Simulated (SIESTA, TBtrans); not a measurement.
# Transport through 21 atomic layers of CdS(001), S-terminated, between Ag(100) leads (relaxed at zero bias, lead layers held), part 2 of 3

Which level of theory is enough for the transmission of 21 atomic layers of CdS(001), S-terminated, between Ag(100) leads (relaxed at zero bias, lead layers held)? The current runs along the third cell vector; the first and last atoms are layers of the leads.

SIESTA 5.4.2 and TBtrans 5.4.2; PBE, numerical atomic orbitals (DZP), PseudoDojo norm-conserving files converted to PSML; other levels are named step by step (the session's first sound run).

So far. Step 2 (Relaxation with the leads held): The path lists 6 of the run's 7 geometries; the energy of the last one is missing from the table. From the first geometry to the last the energy changes by -0.309 eV. Step 3 (The electrode): SIESTA lists orbital radii in bohr. The longest on the lead's atoms, 6.90 bohr, is 3.65 Å, so two such orbitals overlap up to 7.30 Å; the nearest atoms of layers two apart are 10.58 Å apart.

## (4) The junction at zero bias, case PBE, DZP, periodic

This step: PBE, numerical atomic orbitals (DZP), PseudoDojo norm-conserving files converted to PSML; periodic run of the junction (SIESTA 5.4.2).

System of this step: 21 atomic layers of CdS(001), S-terminated, between Ag(100) leads as built, then relaxed. The cell holds 47 atoms: 26 Ag, 11 S and 10 Cd. Cell: a = 4.150 Å, b = 4.150 Å, c = 57.986 Å, α = 90.0°, β = 90.0°, γ = 90.0°. Regions: left electrode layer, 8 atoms (8 Ag); scattering region, 31 atoms (10 Ag, 11 S and 10 Cd); right electrode layer, 8 atoms (8 Ag). The structure's axis is c.

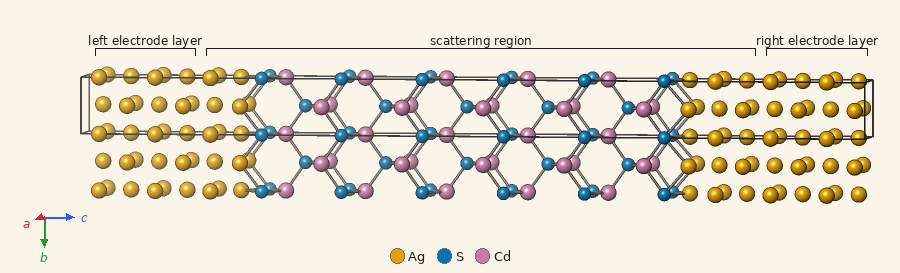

The cell of this step (silver orange, sulfur blue, cadmium pink). 1×2×1 cells are drawn. Some periodic images of atoms are drawn too.

The junction runs as a periodic cell, and its Hamiltonian is saved for the transmission.

File DEV.fdf:

```
SystemLabel DEV
NumberOfAtoms 47
NumberOfSpecies 3
%block ChemicalSpeciesLabel
  1 47 Ag
  2 16 S
  3 48 Cd
%endblock ChemicalSpeciesLabel
LatticeConstant 1.0 Ang
%block LatticeVectors
  4.150000 0.000000 0.000000
  0.000000 4.150000 0.000000
  0.000000 0.000000 57.986009
%endblock LatticeVectors
AtomicCoordinatesFormat Ang
%block AtomicCoordinatesAndAtomicSpecies
  0.000000 0.000000 1.037500 1
  2.075000 2.075000 1.037500 1
  2.075000 0.000000 3.112500 1
  0.000000 2.075000 3.112500 1
  0.000000 0.000000 5.187500 1
  2.075000 2.075000 5.187500 1
  2.075000 0.000000 7.262500 1
  0.000000 2.075000 7.262500 1
  -0.000000 0.000000 9.274971 1
  2.075000 2.075000 9.288353 1
  2.075000 0.000000 11.254287 1
  0.000000 2.075000 11.462591 1
  0.000000 -0.000000 13.061288 2
  2.075000 0.000000 14.568137 3
  2.075000 2.075000 16.017563 2
  0.000000 2.075000 17.489778 3
  0.000000 0.000000 18.959555 2
  2.075000 0.000000 20.454889 3
  2.075000 2.075000 21.950541 2
  0.000000 2.075000 23.452556 3
  0.000000 0.000000 24.952582 2
  2.075000 -0.000000 26.453866 3
  2.075000 2.075000 27.954999 2
  -0.000000 2.075000 29.456000 3
  -0.000000 0.000000 30.958473 2
  2.075000 -0.000000 32.458017 3
  2.075000 2.075000 33.960884 2
  0.000000 2.075000 35.456943 3
  -0.000000 0.000000 36.952208 2
  2.075000 0.000000 38.422450 3
  2.075000 2.075000 39.894498 2
  -0.000000 2.075000 41.343245 3
  0.000000 0.000000 42.849132 2
  2.075000 0.000000 44.450984 1
  -0.000000 2.075000 44.656273 1
  -0.000000 0.000000 46.640468 1
  2.075000 2.075000 46.628059 1
  2.075000 -0.000000 48.675791 1
  -0.000000 2.075000 48.674015 1
  0.000000 0.000000 50.723509 1
  2.075000 2.075000 50.723509 1
  2.075000 0.000000 52.798509 1
  0.000000 2.075000 52.798509 1
  0.000000 0.000000 54.873509 1
  2.075000 2.075000 54.873509 1
  2.075000 0.000000 56.948509 1
  0.000000 2.075000 56.948509 1
%endblock AtomicCoordinatesAndAtomicSpecies
XC.Functional GGA
XC.Authors PBE
PAO.BasisSize DZP
PAO.EnergyShift 0.01 Ry
PAO.SplitNorm 0.15
Mesh.Cutoff 300 Ry
ElectronicTemperature 300 K
Spin non-polarized
MaxSCFIterations 200
SCF.MustConverge true
SCF.DM.Tolerance 0.0001
SCF.H.Tolerance 0.001 eV
SCF.Mixer.Method Pulay
SCF.Mixer.Weight 0.05
SCF.Mixer.History 10
WriteMullikenPop 1
%block kgrid.MonkhorstPack
  6 0 0 0.0
  0 6 0 0.0
  0 0 2 0.0
%endblock kgrid.MonkhorstPack
%block TS.Elecs
  Left
  Right
%endblock TS.Elecs
%block TS.Elec.Left
  HS ELEC.TSHS
  DM-init bulk
  chemical-potential Left
  semi-inf-direction -A3
  electrode-position 1
  bulk true
  Eta 0.0001 eV
  Out-of-core true
  tbt.Out-of-core false
%endblock TS.Elec.Left
%block TS.Elec.Right
  HS ELEC.TSHS
  DM-init bulk
  chemical-potential Right
  semi-inf-direction +A3
  electrode-position end -1
  bulk true
  Eta 0.0001 eV
  Out-of-core true
  tbt.Out-of-core false
%endblock TS.Elec.Right
%block TS.ChemPots
  Left
  Right
%endblock TS.ChemPots
%block TS.ChemPot.Left
  mu V/2
  contour.eq
    begin
      C-Left
      T-Left
    end
%endblock TS.ChemPot.Left
%block TS.Contour.C-Left
  part circle
  from -130.0 eV + V/2 to -10 kT + V/2
  points 40
  method g-legendre
%endblock TS.Contour.C-Left
%block TS.Contour.T-Left
  part tail
  from prev to inf
  points 10
  method g-fermi
%endblock TS.Contour.T-Left
%block TS.ChemPot.Right
  mu -V/2
  contour.eq
    begin
      C-Right
      T-Right
    end
%endblock TS.ChemPot.Right
%block TS.Contour.C-Right
  part circle
  from -130.0 eV - V/2 to -10 kT - V/2
  points 40
  method g-legendre
%endblock TS.Contour.C-Right
%block TS.Contour.T-Right
  part tail
  from prev to inf
  points 10
  method g-fermi
%endblock TS.Contour.T-Right
TS.Elecs.Neglect.Principal true
TS.Contours.Eq.Pole 2.5 eV
%block TS.Contours.nEq
  neq
%endblock TS.Contours.nEq
%block TS.Contour.nEq.neq
  part line
  from -|V|/2 - 5 kT to |V|/2 + 5 kT
  delta 0.02 eV
  method mid-rule
%endblock TS.Contour.nEq.neq
Diag.ParallelOverK true
SaveElectrostaticPotential true
DM.UseSaveDM true
SolutionMethod diagon
TS.HS.Save true
```

Run with:

```sh
$ OMP_NUM_THREADS=1 mpirun -n 4 siesta DEV.fdf > periodic.scf0.out
```

What it wrote:

```text
[set-up: chosen lines alone; mixer, timer, moment and ruler lines and repeats of a warning are left out throughout]
                           *  WELCOME TO SIESTA  *
reinit: Reading from file DEV.fdf
reinit: System Label: DEV
Semicore shell(s) with  8 electrons included in the valence for Ag
Semicore shell(s) with  8 electrons included in the valence for Cd
# WARNING: This information might be incomplete!
siesta: System type = bulk
initatomlists: Number of atoms, orbitals, and projectors:     47   827   846
redata: Spin configuration                          = none
redata: Mesh Cutoff                                 =   300.0000 Ry
redata: Max. number of SCF Iter                     =      200
Total number of electrons:   760.000000
siesta: k-grid: Number of k-points = 46
Attempting to read DM from file... Failed...
InitMesh: MESH = 48 x 48 x 640 = 1474560
InitMesh: Mesh cutoff (required, used) =   300.000   336.679 Ry
[...]
iscf     Eharris(eV)        E_KS(eV)     FreeEng(eV)     dDmax    Ef(eV) dHmax(eV)
   scf:    1  -159198.459309  -160175.320735  -160175.341071  1.536408 -0.711835154.179334
   scf:    2   -49454.044608  -125568.389599  -125568.425562  2.489075 -1.363874**********
   scf:    3  -158366.410002  -160494.541564  -160494.567465  2.652574 -1.114063 60.733138
   scf:    4  -160521.850782  -160518.784759  -160518.812363  0.208825 -1.252730 64.708211
   scf:    5  -160632.101699  -160583.394378  -160583.416031  0.178486 -1.547184 30.464721
   scf:    6  -160595.462860  -160594.005567  -160594.025482  0.095928 -1.706335 37.179853
   scf:    7  -160675.852779  -160647.862452  -160647.874471  0.410812 -2.283813  7.149640
   scf:    8  -160653.003680  -160652.181161  -160652.195284  0.174925 -2.524311  3.210064
   scf:    9  -160652.630116  -160652.648332  -160652.661231  0.035917 -2.503420  1.979486
   scf:   10  -160652.796198  -160652.738102  -160652.750996  0.016619 -2.511134  1.398074
   scf:   11  -160652.792594  -160652.771987  -160652.785008  0.008950 -2.532324  0.872040
   scf:   12  -160652.774324  -160652.780245  -160652.793474  0.006842 -2.560453  0.479732
   scf:   13  -160652.795518  -160652.788825  -160652.802074  0.006033 -2.583114  0.411530
   scf:   14  -160652.810139  -160652.803711  -160652.816883  0.016189 -2.608047  0.135455
   scf:   15  -160652.804042  -160652.804029  -160652.817192  0.001794 -2.616748  0.072970
   scf:   16  -160652.805527  -160652.804909  -160652.818015  0.004944 -2.628041  0.051587
   scf:   17  -160652.805853  -160652.805448  -160652.818522  0.001856 -2.628507  0.041579
   scf:   18  -160652.805678  -160652.805566  -160652.818633  0.000694 -2.629437  0.030261
   scf:   19  -160652.806065  -160652.805833  -160652.818873  0.002447 -2.634502  0.019637
   scf:   20  -160652.805873  -160652.805853  -160652.818891  0.000395 -2.635307  0.015957
   scf:   21  -160652.805976  -160652.805918  -160652.818952  0.000716 -2.636628  0.009767
   scf:   22  -160652.805982  -160652.805953  -160652.818986  0.000462 -2.637314  0.009005
   scf:   23  -160652.805970  -160652.805963  -160652.818994  0.000225 -2.637552  0.002717
   scf:   24  -160652.805964  -160652.805963  -160652.818994  0.000030 -2.637588  0.001931
   scf:   25  -160652.805964  -160652.805964  -160652.818996  0.000111 -2.637318  0.001114
   scf:   26  -160652.805963  -160652.805964  -160652.818996  0.000075 -2.637186  0.000678
SCF Convergence by DM+H criterion
max |DM_out - DM_in|         :     0.0000748340
max |H_out - H_in|      (eV) :     0.0006777280
SCF cycle converged after 26 iterations
[...]
siesta: E_KS(eV) =          -160652.8060
[...]
Max    0.152032    constrained
[...]
siesta: Final energy (eV):
siesta:  Band Struct. =  -23824.108049
siesta:       Kinetic =   55435.698260
siesta:       Hartree =  537042.398712
siesta:         Edftu =       0.000000
siesta:       Eso     =       0.000000
siesta:    Ext. field =       0.000000
siesta:         Exch. =  -22596.237950
siesta:         Corr. =   -1334.912619
siesta:     Bulk bias =       0.000000
siesta:   Exch.-corr. =  -23931.150569
siesta:  Ion-electron =-1132975.515396
siesta:       Ion-ion =  403775.763030
siesta:       Ekinion =       0.000000
siesta: D3 dispersion =       0.000000
siesta:         Total = -160652.805964
siesta:         Fermi =      -2.637186
[...]
WARNING: BASIS_ENTHALPY and BASIS_HARRIS_ENTHALPY files are deprecated. They will be removed in future releases.
[...]
Job completed
Job completed
```

Wall time 12 min (4 MPI ranks of Arm Neoverse V1, shared host); peak memory 1.6 GiB.

This step gave:

```
free energy  : -160652.8190 eV
Fermi energy : -2.637 eV
orbitals     : 827
lead step    : -0.02441 eV
```

This run is periodic; the leads' self-energies come in only at the next step. Counted from each run's Fermi level, the end layer's on-site energies lie 0.024 eV from those of the bulk electrode, a small step on average.

## (5) T(E) at 0 V, case PBE, DZP, periodic

This step: PBE, numerical atomic orbitals (DZP), PseudoDojo norm-conserving files converted to PSML; Hamiltonian of the periodic cell between leads' self-energies (TBtrans 5.4.2).

With the Hamiltonian fixed, the transmission follows on an energy grid along the real axis; no further self-consistency is needed.

File TBT.fdf:

```
TS.Voltage 0 eV
TBT.HS DEV.TSHS
%block TBT.k
  8 0 0 0.0
  0 8 0 0.0
  0 0 1 0.0
%endblock TBT.k
%block TBT.Contour.line
  from -1.02 eV to 1.02 eV
  delta 0.04 eV
  method mid-rule
%endblock TBT.Contour.line
TBT.T.Bulk true
TBT.DOS.Gf true
TBT.T.Eig 3
TBT.Elecs.Eta 0.0001 eV
%include DEV.fdf
```

Run with:

```sh
$ OMP_NUM_THREADS=1 mpirun -n 4 tbtrans TBT.fdf > periodic.tbt0.out
```

What it wrote:

```text
[set-up: chosen lines alone; mixer, timer, moment and ruler lines and repeats of a warning are left out throughout]
                           *  WELCOME TO TBtrans  *
reinit: Reading from file TBT.fdf
reinit: System Label: DEV
tbt: Number of transport k-points = 34
tbt: Electronic temperature (reference)             =  300.0000 K
tbt: No applied bias
tbt:           >> Electrodes <<
tbt: >> Left
tbt:   Chemical shift                               =    0.000000 eV
tbt:   Electronic temperature                       =  300.000000 K
tbt:   Electrode self-energy imaginary Eta          =  0.1000E-03 eV
tbt: >> Right
tbt:   Chemical shift                               =    0.000000 eV
tbt:   Electronic temperature                       =  300.000000 K
tbt:   Electrode self-energy imaginary Eta          =  0.1000E-03 eV
ts:              >> TBtrans contour <<
 Left principal cell is perfect!
 Right principal cell is perfect!
Region (31): [A]-device
  [ 9 -- 39 ]
  [ 1 -- 8 ]
  [ 9 -- 14 ]
  [ 40 -- 47 ]
  [ 33 -- 39 ]
Region (7): [TRI] device region
tbt: [memory] sum of electrode and sparse: 12.989 MB
tbt: Estimated file size of DEV.TBT.nc: 5.519 MB
[...]
Currents (ensure entire Fermi function window):
Left -> Right, V [V] / I [A]:  0.00000     V /  0.00000     A
Left -> Right, V [V] / P [W]:  0.00000     V /  0.00000     W
```

The job ended after 2.9 min (4 MPI ranks; peak memory 0.24 GiB).

Numbers from this step:

```
transmission at the Fermi level : 8.82e-4
open channels of the lead       : 1.828
conductance                     : 0.001171 G₀
conductance per area            : 5.27e11 S/m²
thermopower                     : -116.3 μV/K
```

One spin. The transmission by energy, zero at the Fermi level:

| energy (eV) | transmission |
| --- | --- |
| -1.000 | 2.0e-4 |
| -0.800 | 7.8e-5 |
| -0.600 | 5.5e-5 |
| -0.400 | 6.6e-5 |
| -0.200 | 1.5e-4 |
| 0.000 | 8.8e-4 |
| 0.200 | 0.0155 |
| 0.400 | 0.00590 |
| 0.600 | 0.0139 |
| 0.720 | 0.0678 |
| 0.800 | 0.0273 |
| 1.000 | 0.0717 |

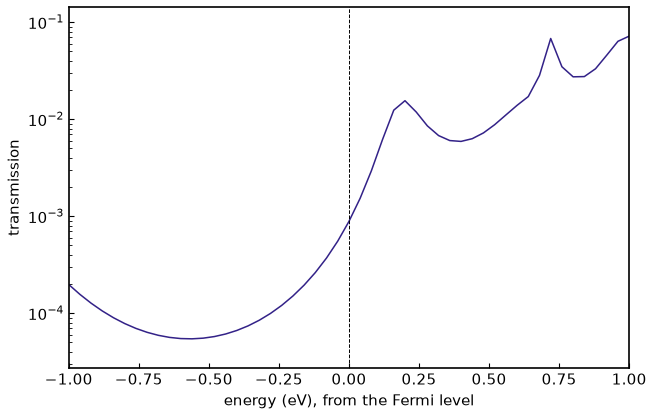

Transmission, plotted against energy.

At the mean Fermi level; k in fractions of b1, b2. Transmission by k:

| k1 | k2 | weight | t |
| --- | --- | --- | --- |
| -0.375 | 0 | 0.03125 | 4.87e-8 |
| -0.25 | 0 | 0.03125 | 6.82e-8 |
| -0.125 | 0 | 0.03125 | 4.09e-7 |
| 0 | 0 | 0.01562 | 0.05644 |
| 0.5 | 0 | 0.01562 | 4.67e-8 |
| -0.375 | 0.125 | 0.03125 | 3.10e-10 |
| -0.25 | 0.125 | 0.03125 | 5.27e-10 |
| -0.125 | 0.125 | 0.03125 | 1.20e-10 |
| 0 | 0.125 | 0.03125 | 4.10e-7 |
| 0.125 | 0.125 | 0.03125 | 1.20e-10 |
| 0.25 | 0.125 | 0.03125 | 5.27e-10 |
| 0.375 | 0.125 | 0.03125 | 3.10e-10 |
| 0.5 | 0.125 | 0.03125 | 2.24e-10 |
| -0.375 | 0.25 | 0.03125 | 5.26e-14 |
| -0.25 | 0.25 | 0.03125 | 5.84e-13 |
| -0.125 | 0.25 | 0.03125 | 5.20e-10 |
| 0 | 0.25 | 0.03125 | 6.52e-8 |
| 0.125 | 0.25 | 0.03125 | 5.20e-10 |
| 0.25 | 0.25 | 0.03125 | 5.84e-13 |
| 0.375 | 0.25 | 0.03125 | 5.26e-14 |
| 0.5 | 0.25 | 0.03125 | 1.89e-14 |
| -0.375 | 0.375 | 0.03125 | 1.06e-11 |
| -0.25 | 0.375 | 0.03125 | 5.30e-14 |
| -0.125 | 0.375 | 0.03125 | 3.15e-10 |
| 0 | 0.375 | 0.03125 | 4.91e-8 |
| 0.125 | 0.375 | 0.03125 | 3.15e-10 |
| 0.25 | 0.375 | 0.03125 | 5.30e-14 |
| 0.375 | 0.375 | 0.03125 | 1.06e-11 |
| 0.5 | 0.375 | 0.03125 | 3.89e-13 |
| -0.375 | 0.5 | 0.03125 | 3.76e-13 |
| -0.25 | 0.5 | 0.03125 | 1.87e-14 |
| -0.125 | 0.5 | 0.03125 | 2.21e-10 |
| 0 | 0.5 | 0.01562 | 4.58e-8 |
| 0.5 | 0.5 | 0.01562 | 1.60e-15 |

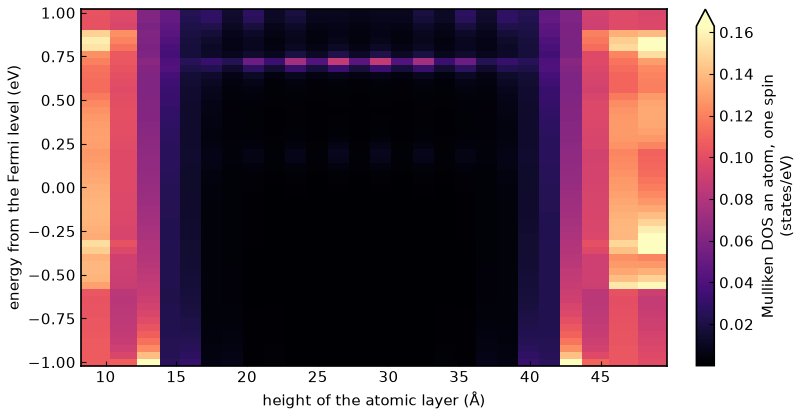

Mulliken DOS an atom, one spin over height of the atomic layer and energy from the Fermi level.

One spin. Table of open channels of the lead by energy, zero at the Fermi level:

| energy (eV) | open channels of the lead |
| --- | --- |
| -1.000 | 1.52 |
| -0.880 | 1.58 |
| -0.760 | 1.58 |
| -0.640 | 1.58 |
| -0.520 | 1.76 |
| -0.400 | 1.76 |
| -0.280 | 1.83 |
| -0.160 | 1.83 |
| -0.040 | 1.83 |
| 0.000 | 1.83 |
| 0.040 | 1.83 |
| 0.160 | 1.83 |
| 0.280 | 1.95 |
| 0.400 | 1.95 |
| 0.520 | 1.95 |
| 0.640 | 1.83 |
| 0.760 | 1.89 |
| 0.880 | 2.01 |
| 1.000 | 1.77 |

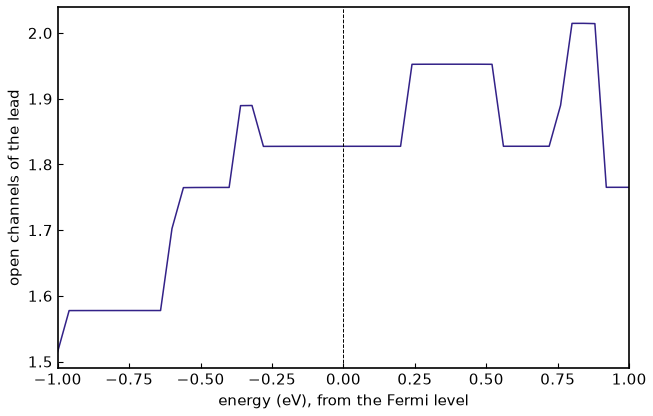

Open channels of the lead against energy.

One spin; device region. Density of states, device against energy, zero at the Fermi level; read off at these points:

| energy (eV) | density of states, device (states/eV) |
| --- | --- |
| -1.000 | 1.57 |
| -0.880 | 1.32 |
| -0.760 | 1.24 |
| -0.640 | 1.19 |
| -0.560 | 1.52 |
| -0.520 | 1.48 |
| -0.400 | 1.38 |
| -0.320 | 1.62 |
| -0.280 | 1.51 |
| -0.160 | 1.45 |
| -0.040 | 1.40 |
| 0.000 | 1.39 |
| 0.040 | 1.38 |
| 0.160 | 1.39 |
| 0.280 | 1.41 |
| 0.400 | 1.41 |
| 0.520 | 1.38 |
| 0.640 | 1.43 |
| 0.720 | 2.12 |
| 0.760 | 1.63 |
| 0.800 | 1.83 |
| 0.880 | 1.72 |
| 1.000 | 1.49 |

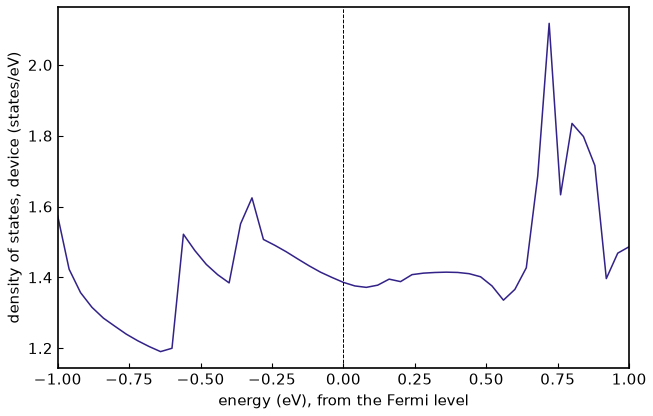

Density of states, device, plotted against energy.

Table of eigenchannel transmission, channel 1 by energy, zero at the Fermi level:

| energy (eV) | eigenchannel transmission, channel 1 |
| --- | --- |
| -1.000 | 2.0e-4 |
| -0.920 | 1.3e-4 |
| -0.800 | 7.8e-5 |
| -0.720 | 6.3e-5 |
| -0.600 | 5.5e-5 |
| -0.520 | 5.5e-5 |
| -0.400 | 6.6e-5 |
| -0.320 | 8.5e-5 |
| -0.200 | 1.5e-4 |
| -0.120 | 2.6e-4 |
| 0.000 | 8.8e-4 |
| 0.120 | 0.00618 |
| 0.200 | 0.0155 |
| 0.320 | 0.00677 |
| 0.400 | 0.00590 |
| 0.480 | 0.00721 |
| 0.600 | 0.0139 |
| 0.720 | 0.0678 |
| 0.800 | 0.0273 |
| 0.880 | 0.0331 |
| 1.000 | 0.0717 |

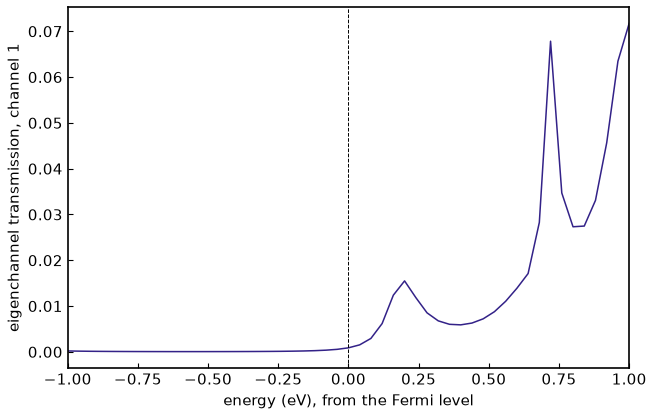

Eigenchannel transmission, channel 1, plotted against energy.

The conductance is 0.00117 G0. That is a thermal mean; T at the Fermi level itself gives 8.8e-4 G0. At the Fermi level one eigenchannel carries it, with T = 8.8e-4 (means over the transverse mesh). The thermopower is negative, since T(E) rises through the Fermi level. A single transverse k-point gives 100 % of T at the Fermi level, so the value hangs on the mesh. By hand: With G0 = 2e²/h = 77.48 µS, G = 0.00117 × 77.48 µS = 0.0907 µS, a resistance of 11.0 MΩ a cell. Mott's formula S = −(π²k²T/3e) d ln T/dE has the factor 7.33 µV/K × eV at 300 K; T(−0.05 eV) = 5.07e-4 and T(+0.05 eV) = 0.001880 give a slope of 13.1 per eV and S ≈ -96.0 µV/K, against -116 from the full integral. Per area that is a resistance of 1.90 Ω µm². The largest transmission lies at normal incidence, 0.056.

## (6) The junction at zero bias, case basis SZP

This step: PBE, numerical atomic orbitals (SZP), PseudoDojo norm-conserving files converted to PSML; periodic run of the junction (SIESTA 5.4.2).

Changed here: basis SZP. A smaller basis is cheaper as a rule and a larger one more complete; the conductance shows what that is worth. The electrode was run again at this level first.

Edit DEV.fdf of step 4 so:

```diff
@@ -66,3 +66,3 @@
 XC.Authors PBE
-PAO.BasisSize DZP
+PAO.BasisSize SZP
 PAO.EnergyShift 0.01 Ry
```

Run with:

```sh
$ OMP_NUM_THREADS=1 mpirun -n 4 siesta DEV.fdf > szp.scf0.out
```

What it wrote:

```text
[...]
initatomlists: Number of atoms, orbitals, and projectors:     47   567   846
siesta: k-grid: Number of k-points = 46
Attempting to read DM from file... Failed...
InitMesh: MESH = 48 x 48 x 640 = 1474560
[...]
iscf     Eharris(eV)        E_KS(eV)     FreeEng(eV)     dDmax    Ef(eV) dHmax(eV)
[...]
scf:   24  -160643.174105  -160643.174104  -160643.187399  0.000032 -2.574940  0.004461
   scf:   25  -160643.174108  -160643.174106  -160643.187401  0.000047 -2.574987  0.004122
   scf:   26  -160643.174110  -160643.174108  -160643.187402  0.000052 -2.574969  0.001466
   scf:   27  -160643.174108  -160643.174108  -160643.187403  0.000012 -2.575021  0.000995
[...]
SCF Convergence by DM+H criterion
max |DM_out - DM_in|         :     0.0000121364
max |H_out - H_in|      (eV) :     0.0009951565
SCF cycle converged after 27 iterations
siesta:         Total = -160643.174108
siesta:         Fermi =      -2.575021
Job completed
```

It took 4.9 min on 4 MPI ranks; peak memory 1.4 GiB.

This step gave:

- free energy: -160643.1874 eV
- Fermi energy: -2.575 eV
- orbitals: 567
- lead step: -0.02685 eV

Counted from each run's Fermi level, the end layer's on-site energies lie 0.027 eV from those of the bulk electrode, a small step on average.

[end of part 2 of 3]

[Logs are printed without paths, hosts, clocks, repeated set-up lines and the standing remarks that a program may print on its own settings, such as how far it seeks lower states.]

[Hosts, paths, dates, database ids (printed as entryN), source tags and the programs' standing remarks are cut or masked in the printed files.]

[The hand estimate by Mott's formula is printed only where it lies within 25 % of the full integral.]
